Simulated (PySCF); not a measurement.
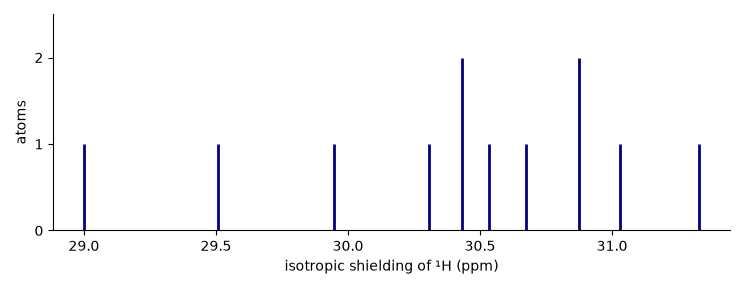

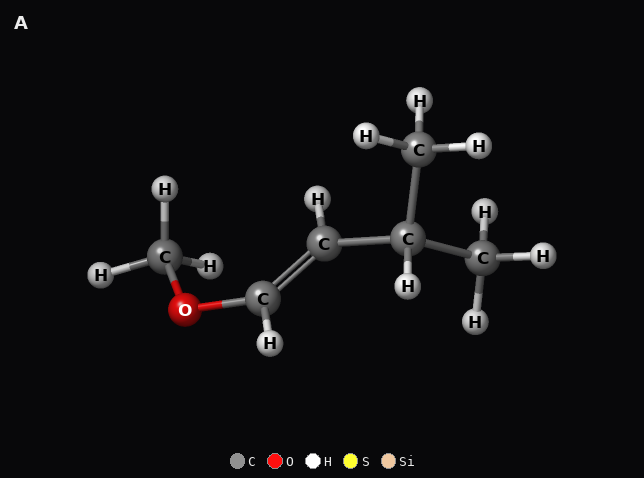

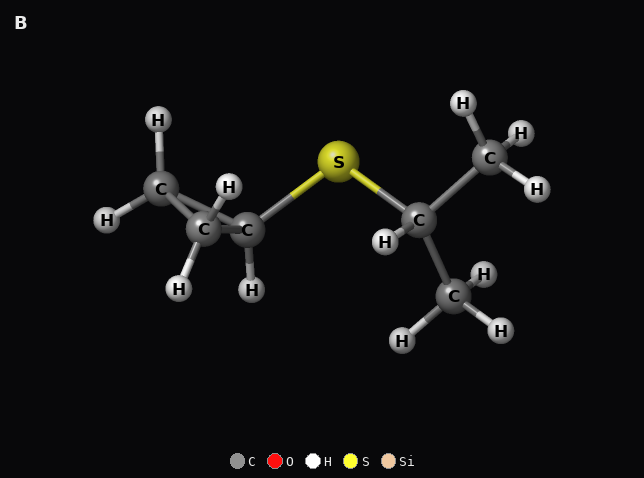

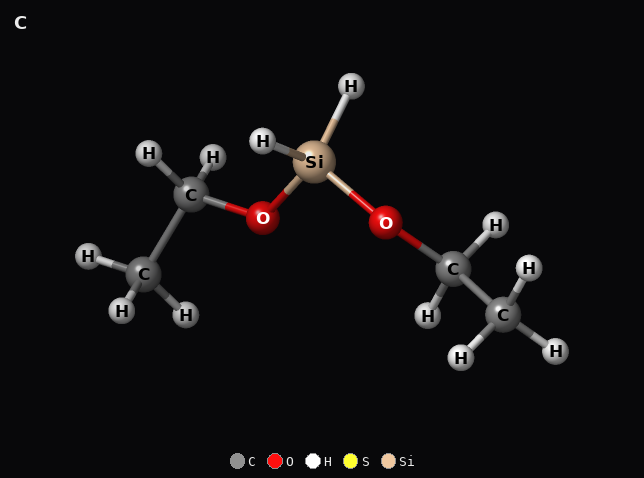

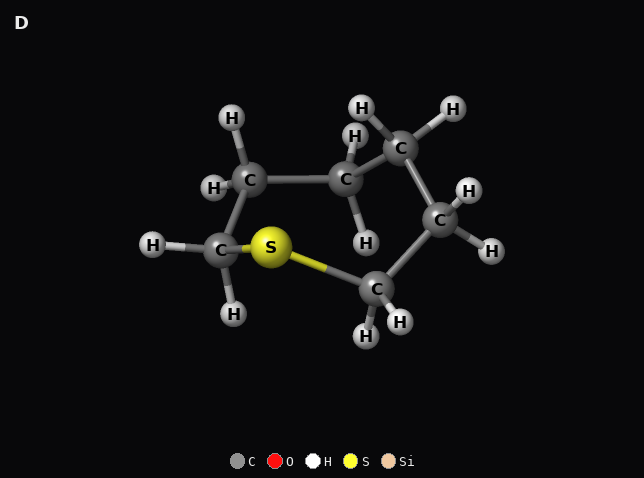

The sticks are computed shieldings of one of the molecules, for one fixed geometry (GFN2-xTB) with near-equal lines merged to their mean. Low shielding means a high chemical shift. Method: GIAO PBE0/pcSseg-1 NMR shielding, non-relativistic, gas phase (PySCF 2.14.0).

Which molecule gives this pattern?

B, `CC(C)SC1CC1`. Its 12 H atoms give lines at 29.00, 29.51, 29.95, 30.31, 30.43 (2 atoms), 30.53, 30.67, 30.87 (2 atoms), 31.03, 31.33 ppm.

The geometry is semi-empirical. Around Si such bond lengths and angles can be off by a tenth of an ångström or more and by several degrees, and values that hang on the shape move with them.

Run times: 4 timed runs behind this (PBE0/pcSseg-1 NMR shielding; inputs of 19 atoms) needed 21 to 26 s of wall time each, on one thread (processor not recorded).
